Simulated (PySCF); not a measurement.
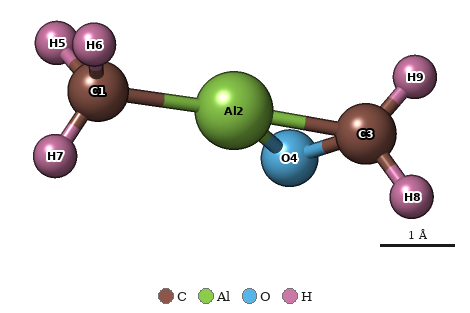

**Figure 1.** The starting structure (ball-and-stick view, seen at a tilt; atoms are numbered from 1 in the order of the input). Sticks mark near contacts. Bond lengths as drawn: Al–C 1.83 to 1.97 Å, Al–O 1.59 Å, C–H 1.06 to 1.19 Å and C–O 1.47 Å.

# Geometry relaxation, with input and output: C$_{2}$H$_{5}$AlO (part 1 of 2)

C$_{2}$H$_{5}$AlO, computed with PBE0/def2-TZVP, RKS, dispersion D4 (PySCF 2.14.0).

The atoms were displaced at random from an optimised geometry. Figures and captions count atoms from 1; the log counts them from 0 in places.

**The input (job.py)**
```python
from pyscf import gto, dft
from pyscf.geomopt.geometric_solver import kernel as optimise

mol = gto.Mole()
mol.atom = 'input.xyz'
mol.charge = 0
mol.spin = 0
mol.max_memory = 1860
mol.basis = 'def2-tzvp'
mol.verbose = 3
mol.build()

myscf = dft.RKS(mol)
myscf.xc = 'pbe0'
myscf = myscf.density_fit(auxbasis='def2-universal-jkfit')
myscf.conv_tol = 1e-09
myscf.disp = 'd4'
myscf.grids.level = 4
myscf.max_cycle = 100
converged, mol_eq = optimise(myscf, maxsteps=100)
print('converged:', converged)
print(mol_eq.tostring())

myscf.reset(mol_eq)
mol = mol_eq
myscf.kernel()
energy = myscf.e_tot
print('E(%s) = %.9f' % ('PBE0', energy))
```

**File input.xyz**
```
9

C     -0.731463     1.301480    -1.042939
Al     0.114267    -0.085557     0.067337
C      0.639591    -1.274746     1.352887
O      0.731498    -1.538778    -0.090976
H      0.072218     1.605685    -1.867667
H     -0.879579     2.217743    -0.528504
H     -1.622625     1.024204    -1.557192
H      0.058818    -2.019490     1.910351
H      1.600770    -1.206535     1.818312
```

Hardware: 1 thread of Intel Xeon @ 2.70GHz, 189 GiB of memory available, shared host.

Command:
```bash
OMP_NUM_THREADS=1 python job.py
```

**The program's output**
```
#|     Arguments passed to driver run_optimizer():      |#
customengine              <pyscf.geomopt.geometric_solver.PySCFEngine object>
maxiter                   100
----------------------------------------------------------
Custom engine selected.
Bonds will be generated from interatomic distances less than 1.20 times sum of covalent radii
27 internal coordinates being used (instead of 27 Cartesians)
Internal coordinate system (atoms numbered from 1):
Distance 1-2
Distance 1-5
Distance 1-6
Distance 1-7
Distance 2-3
Distance 2-4
Distance 3-4
Distance 3-8
Distance 3-9
Angle 2-1-5
Angle 2-1-6
Angle 2-1-7
Angle 5-1-6
Angle 5-1-7
Angle 6-1-7
Angle 1-2-4
Angle 2-3-4
Angle 2-3-9
Angle 4-3-8
Angle 4-3-9
Angle 8-3-9
Angle 2-4-3
LinearAngleX 1-2-3
LinearAngleY 1-2-3
Out-of-Plane 2-3-4-1
Out-of-Plane 3-2-8-9
Dihedral 5-1-2-4
Dihedral 6-1-2-4
Dihedral 7-1-2-4
Dihedral 5-1-3-4
Dihedral 5-1-3-8
Dihedral 5-1-3-9
Dihedral 6-1-3-4
Dihedral 6-1-3-8
Dihedral 6-1-3-9
Dihedral 7-1-3-4
Dihedral 7-1-3-8
Dihedral 7-1-3-9
Dihedral 4-2-3-8
Dihedral 4-2-3-9
Dihedral 1-2-4-3
Dihedral 8-3-4-2
Dihedral 9-3-4-2
Translation-X 1-9
Translation-Y 1-9
Translation-Z 1-9
Rotation-A 1-9
Rotation-B 1-9
Rotation-C 1-9
<class 'geometric.internal.Distance'> : 9
<class 'geometric.internal.Angle'> : 13
<class 'geometric.internal.LinearAngle'> : 2
<class 'geometric.internal.OutOfPlane'> : 2
<class 'geometric.internal.Dihedral'> : 17
<class 'geometric.internal.TranslationX'> : 1
<class 'geometric.internal.TranslationY'> : 1
<class 'geometric.internal.TranslationZ'> : 1
<class 'geometric.internal.RotationA'> : 1
<class 'geometric.internal.RotationB'> : 1
<class 'geometric.internal.RotationC'> : 1
> ===== Optimization Info: ====
> Job type: Energy minimization
> Maximum number of optimization cycles: 100
> Initial / maximum trust radius (Angstrom): 0.100 / 0.300
> Convergence Criteria:
> Will converge when all 5 criteria are reached:
>  |Delta-E| < 1.00e-06
>  RMS-Grad  < 3.00e-04
>  Max-Grad  < 4.50e-04
>  RMS-Disp  < 1.20e-03
>  Max-Disp  < 1.80e-03
> === End Optimization Info ===

Geometry optimization cycle 1
Cartesian coordinates (Angstrom)
 Atom        New coordinates             dX        dY        dZ
   C  -0.731463   1.301480  -1.042939    0.000000  0.000000  0.000000
  Al   0.114267  -0.085557   0.067337    0.000000  0.000000  0.000000
   C   0.639591  -1.274746   1.352887    0.000000  0.000000  0.000000
   O   0.731498  -1.538778  -0.090976    0.000000  0.000000  0.000000
   H   0.072218   1.605685  -1.867667    0.000000  0.000000  0.000000
   H  -0.879579   2.217743  -0.528504    0.000000  0.000000  0.000000
   H  -1.622625   1.024204  -1.557192    0.000000  0.000000  0.000000
   H   0.058818  -2.019490   1.910351    0.000000  0.000000  0.000000
   H   1.600770  -1.206535   1.818312   -0.000000  0.000000  0.000000

WARN: Mole.unit (angstrom) is changed to Bohr

converged SCF energy = -396.616296349289
--------------- DFRKS_Scanner gradients ---------------
         x                y                z
0 C    -0.0602026970    -0.0011133431     0.0287173062
1 Al     0.0504041624    -0.0865406504     0.0099062587
2 C     0.0039954208     0.0106808169    -0.0210720202
3 O    -0.0338104649     0.0756265750     0.0161578536
4 H     0.0308012626     0.0152109412    -0.0280740347
5 H     0.0070457216    -0.0167241801    -0.0140472696
6 H     0.0138160603     0.0073401136     0.0071693437
7 H     0.0033490172    -0.0035660904     0.0057596340
8 H    -0.0153982198    -0.0008978494    -0.0044936347
----------------------------------------------
cycle 1: E = -396.616296349  dE = -396.616  norm(grad) = 0.159318
Step    0 : Gradient = 5.311e-02/1.006e-01 (rms/max) Energy = -396.6162963493
Hessian Eigenvalues: 2.30426e-02 3.39186e-02 3.84198e-02 ... 3.77914e-01 3.83663e-01 4.73598e-01

Geometry optimization cycle 2
Cartesian coordinates (Angstrom)
 Atom        New coordinates             dX        dY        dZ
   C  -0.707189   1.311998  -1.053177    0.024274  0.010518 -0.010238
  Al   0.102879  -0.058571   0.044336   -0.011388  0.026986 -0.023001
   C   0.659324  -1.272310   1.353665    0.019733  0.002436  0.000778
   O   0.772150  -1.573580  -0.096028    0.040652 -0.034802 -0.005052
   H   0.025381   1.572072  -1.829901   -0.046837 -0.033613  0.037766
   H  -0.886057   2.241711  -0.509281   -0.006478  0.023968  0.019223
   H  -1.616438   0.998419  -1.564524    0.006187 -0.025785 -0.007332
   H  -0.003939  -1.964245   1.875039   -0.062757  0.055245 -0.035312
   H   1.637361  -1.233043   1.839248    0.036591 -0.026508  0.020936
converged SCF energy = -396.632033778069
--------------- DFRKS_Scanner gradients ---------------
         x                y                z
0 C    -0.0110940235    -0.0060995479     0.0033997413
1 Al     0.0169193696    -0.0215629091    -0.0011428989
2 C    -0.0041239257    -0.0000998802    -0.0055231639
3 O    -0.0100496077     0.0228078144     0.0054736349
4 H     0.0018968404     0.0014794426     0.0007882791
5 H     0.0034384396     0.0017619372    -0.0017446973
6 H     0.0016638530     0.0014787982    -0.0017074768
7 H    -0.0000487117    -0.0000683613     0.0004237463
8 H     0.0013903993     0.0003229324     0.0000418008
----------------------------------------------
cycle 2: E = -396.632033778  dE = -0.0157374  norm(grad) = 0.0407127
Step    1 : Displace = 5.020e-02/9.077e-02 (rms/max) Trust = 1.000e-01 (=) Grad = 1.357e-02/2.743e-02 (rms/max) E (change) = -396.6320337781 (-1.574e-02) Quality = 1.185
Hessian Eigenvalues: 2.30412e-02 3.37953e-02 3.83703e-02 ... 3.75701e-01 3.83300e-01 4.05304e-01

Geometry optimization cycle 3
Cartesian coordinates (Angstrom)
 Atom        New coordinates             dX        dY        dZ
   C  -0.690046   1.324595  -1.063594    0.017143  0.012597 -0.010417
  Al   0.088613  -0.054712   0.040337   -0.014265  0.003859 -0.003999
   C   0.662159  -1.273414   1.356224    0.002835 -0.001104  0.002559
   O   0.778287  -1.595469  -0.095984    0.006137 -0.021889  0.000044
   H   0.021836   1.585251  -1.848645   -0.003545  0.013179 -0.018744
   H  -0.900195   2.237410  -0.499564   -0.014138 -0.004301  0.009717
   H  -1.607433   0.988967  -1.552232    0.009005 -0.009452  0.012292
   H  -0.006252  -1.959851   1.876557   -0.002313  0.004395  0.001518
   H   1.637356  -1.232761   1.845118   -0.000004  0.000282  0.005870
converged SCF energy = -396.633632986513
--------------- DFRKS_Scanner gradients ---------------
         x                y                z
0 C    -0.0028303311    -0.0033500179    -0.0003050642
1 Al     0.0056734681    -0.0033873149    -0.0024322707
2 C    -0.0018905303    -0.0008092185     0.0009599166
3 O    -0.0026997473     0.0057826829     0.0008749199
4 H    -0.0006448340    -0.0005473974     0.0023110075
5 H     0.0011307774     0.0016631859     0.0001916088
6 H     0.0002947188     0.0006440756    -0.0011124693
7 H     0.0000545155     0.0001373405    -0.0004127496
8 H     0.0009008967    -0.0001130533    -0.0000722196
----------------------------------------------
cycle 3: E = -396.633632987  dE = -0.00159921  norm(grad) = 0.0113335
Step    2 : Displace = 1.682e-02/2.377e-02 (rms/max) Trust = 1.414e-01 (+) Grad = 3.778e-03/7.041e-03 (rms/max) E (change) = -396.6336329865 (-1.599e-03) Quality = 1.299
Hessian Eigenvalues: 2.30166e-02 3.29821e-02 3.83186e-02 ... 3.74888e-01 3.81160e-01 3.92830e-01

Geometry optimization cycle 4
Cartesian coordinates (Angstrom)
 Atom        New coordinates             dX        dY        dZ
   C  -0.678223   1.332656  -1.069588    0.011823  0.008061 -0.005994
  Al   0.076074  -0.058403   0.041632   -0.012539 -0.003691  0.001295
   C   0.662219  -1.275806   1.356355    0.000060 -0.002392  0.000131
   O   0.778346  -1.609104  -0.095028    0.000059 -0.013635  0.000957
   H   0.023054   1.601352  -1.865445    0.001217  0.016101 -0.016800
   H  -0.908746   2.232554  -0.495496   -0.008551 -0.004856  0.004068
   H  -1.599370   0.982216  -1.542676    0.008062 -0.006751  0.009556
   H  -0.002821  -1.962440   1.881641    0.003432 -0.002590  0.005084
   H   1.635415  -1.226127   1.846253   -0.001941  0.006634  0.001135
converged SCF energy = -396.633933652388
--------------- DFRKS_Scanner gradients ---------------
         x                y                z
0 C    -0.0017161450    -0.0010161448     0.0002890344
1 Al     0.0010063693     0.0018635276    -0.0010742891
2 C    -0.0003955969    -0.0000358721     0.0023023493
3 O     0.0002011736    -0.0010141609    -0.0009302646
4 H     0.0007552456    -0.0000214759    -0.0002595889
5 H     0.0000559010     0.0003237422     0.0003325418
6 H    -0.0000334820     0.0002207272    -0.0001108158
7 H    -0.0000662062    -0.0001067313    -0.0003929976
8 H     0.0001793788    -0.0001935706    -0.0001571304
----------------------------------------------
cycle 4: E = -396.633933652  dE = -0.000300666  norm(grad) = 0.00427519
Step    3 : Displace = 1.311e-02/2.347e-02 (rms/max) Trust = 2.000e-01 (+) Grad = 1.425e-03/2.375e-03 (rms/max) E (change) = -396.6339336524 (-3.007e-04) Quality = 1.140
Hessian Eigenvalues: 2.28640e-02 2.93823e-02 3.78163e-02 ... 3.76170e-01 3.91025e-01 4.00173e-01

Geometry optimization cycle 5
Cartesian coordinates (Angstrom)
 Atom        New coordinates             dX        dY        dZ
   C  -0.673953   1.334119  -1.070397    0.004270  0.001463 -0.000809
  Al   0.068997  -0.061892   0.043380   -0.007077 -0.003489  0.001748
   C   0.661533  -1.277224   1.354918   -0.000686 -0.001418 -0.001437
   O   0.776314  -1.611753  -0.094823   -0.002032 -0.002648  0.000205
   H   0.023668   1.604771  -1.866368    0.000614  0.003418 -0.000923
   H  -0.909804   2.231535  -0.495914   -0.001058 -0.001019 -0.000418
   H  -1.594805   0.980384  -1.542100    0.004565 -0.001832  0.000576
   H   0.001289  -1.965290   1.884682    0.004110 -0.002850  0.003041
   H   1.634376  -1.220350   1.844312   -0.001039  0.005777 -0.001940
converged SCF energy = -396.633970313355
--------------- DFRKS_Scanner gradients ---------------
         x                y                z
0 C    -0.0004186981     0.0000005773    -0.0003782436
1 Al     0.0003261566     0.0016113959    -0.0003242009
2 C    -0.0001538357     0.0002774424     0.0014388590
3 O     0.0004371763    -0.0014883379    -0.0008242145
4 H    -0.0000906928    -0.0001056215     0.0002464738
5 H    -0.0000312245    -0.0000923825     0.0000860841
6 H     0.0000364512     0.0000637285     0.0000956203
7 H    -0.0000346655    -0.0001199388    -0.0002157024
8 H    -0.0000849686    -0.0001270696    -0.0001270822
----------------------------------------------
cycle 5: E = -396.633970313  dE = -3.6661e-05  norm(grad) = 0.00293193
Step    4 : Displace = 4.847e-03/8.133e-03 (rms/max) Trust = 2.828e-01 (+) Grad = 9.773e-04/1.757e-03 (rms/max) E (change) = -396.6339703134 (-3.666e-05) Quality = 1.381
Hessian Eigenvalues: 1.82640e-02 2.38989e-02 3.67327e-02 ... 3.75372e-01 3.82417e-01 3.99547e-01

Geometry optimization cycle 6
Cartesian coordinates (Angstrom)
 Atom        New coordinates             dX        dY        dZ
   C  -0.671435   1.334139  -1.069902    0.002518  0.000020  0.000495
  Al   0.060185  -0.066044   0.046033   -0.008812 -0.004152  0.002654
   C   0.661148  -1.279153   1.353333   -0.000385 -0.001929 -0.001585
   O   0.773480  -1.611963  -0.094529   -0.002834 -0.000210  0.000293
   H   0.027375   1.605111  -1.865071    0.003707  0.000340  0.001296
   H  -0.910322   2.231347  -0.496717   -0.000518 -0.000189 -0.000804
   H  -1.591150   0.980096  -1.544352    0.003656 -0.000288 -0.002252
   H   0.006744  -1.969193   1.887906    0.005455 -0.003902  0.003225
   H   1.634427  -1.214096   1.841356    0.000051  0.006254 -0.002956
converged SCF energy = -396.633990572121
--------------- DFRKS_Scanner gradients ---------------
         x                y                z
0 C     0.0000844431     0.0002423596    -0.0000534829
1 Al     0.0001688129     0.0004892015     0.0001620060
2 C    -0.0001895240     0.0002871303     0.0001383797
3 O     0.0002091268    -0.0007562015    -0.0002777241
4 H    -0.0001256847     0.0000846150    -0.0000552924
5 H    -0.0000721223    -0.0001669161    -0.0000235408
6 H     0.0000071642    -0.0001106814     0.0001322088
7 H    -0.0000054944    -0.0000348585    -0.0000150029
8 H    -0.0000921200    -0.0000154909    -0.0000110530
----------------------------------------------
cycle 6: E = -396.633990572  dE = -2.02588e-05  norm(grad) = 0.00113699
Step    5 : Displace = 5.339e-03/1.020e-02 (rms/max) Trust = 3.000e-01 (+) Grad = 3.790e-04/8.323e-04 (rms/max) E (change) = -396.6339905721 (-2.026e-05) Quality = 1.293
Hessian Eigenvalues: 1.40407e-02 2.38024e-02 3.61438e-02 ... 3.74844e-01 3.80201e-01 3.95017e-01

Geometry optimization cycle 7
Cartesian coordinates (Angstrom)
 Atom        New coordinates             dX        dY        dZ
   C  -0.671443   1.333477  -1.069330   -0.000008 -0.000662  0.000572
  Al   0.053925  -0.068517   0.048111   -0.006260 -0.002473  0.002078
   C   0.661541  -1.280578   1.352955    0.000393 -0.001425 -0.000378
   O   0.771643  -1.610889  -0.094202   -0.001836  0.001073  0.000327
   H   0.031235   1.602326  -1.861754    0.003860 -0.002785  0.003318
   H  -0.910322   2.231904  -0.497937    0.000000  0.000558 -0.001220
   H  -1.589914   0.982139  -1.548414    0.001236  0.002043 -0.004061
   H   0.011213  -1.972630   1.889909    0.004469 -0.003438  0.002003
   H   1.635535  -1.210857   1.839291    0.001108  0.003239 -0.002065
converged SCF energy = -396.633998320278
--------------- DFRKS_Scanner gradients ---------------
         x                y                z
0 C     0.0003163111     0.0002114363     0.0000484065
1 Al     0.0002582012    -0.0002095670     0.0001428435
2 C    -0.0001933249     0.0000940783    -0.0004292560
3 O    -0.0000633480     0.0000077298     0.0001276877
4 H    -0.0002123926     0.0000826899    -0.0000369332
5 H    -0.0000738379    -0.0000842624    -0.0000465355
6 H    -0.0000178986    -0.0001332648     0.0000583796
7 H     0.0000163472     0.0000198145     0.0000827430
8 H    -0.0000462703     0.0000297106     0.0000485250
----------------------------------------------
cycle 7: E = -396.63399832  dE = -7.74816e-06  norm(grad) = 0.00079458
Step    6 : Displace = 4.261e-03/7.190e-03 (rms/max) Trust = 3.000e-01 (=) Grad = 2.649e-04/4.801e-04 (rms/max) E (change) = -396.6339983203 (-7.748e-06) Quality = 1.432
Hessian Eigenvalues: 1.01430e-02 2.38266e-02 3.42964e-02 ... 3.75710e-01 3.91019e-01 4.04383e-01

Geometry optimization cycle 8
Cartesian coordinates (Angstrom)
 Atom        New coordinates             dX        dY        dZ
   C  -0.672477   1.332468  -1.068847   -0.001033 -0.001009  0.000483
  Al   0.047529  -0.070663   0.050373   -0.006396 -0.002146  0.002261
   C   0.662520  -1.281878   1.353239    0.000979 -0.001300  0.000284
   O   0.770259  -1.609699  -0.093891   -0.001384  0.001191  0.000312
   H   0.036233   1.597886  -1.857376    0.004998 -0.004440  0.004377
   H  -0.910170   2.232446  -0.499203    0.000152  0.000542 -0.001266
   H  -1.589566   0.985453  -1.553621    0.000348  0.003313 -0.005208
   H   0.015886  -1.976330   1.891505    0.004673 -0.003700  0.001596
   H   1.637442  -1.208450   1.837410    0.001907  0.002407 -0.001882
converged SCF energy = -396.634003617401
```

Cost: the PySCF run behind this (9 atoms in its input) needed 6 min (wall time) on one thread of Intel Xeon at 2.7 GHz. The machine was shared, so the time is rough.
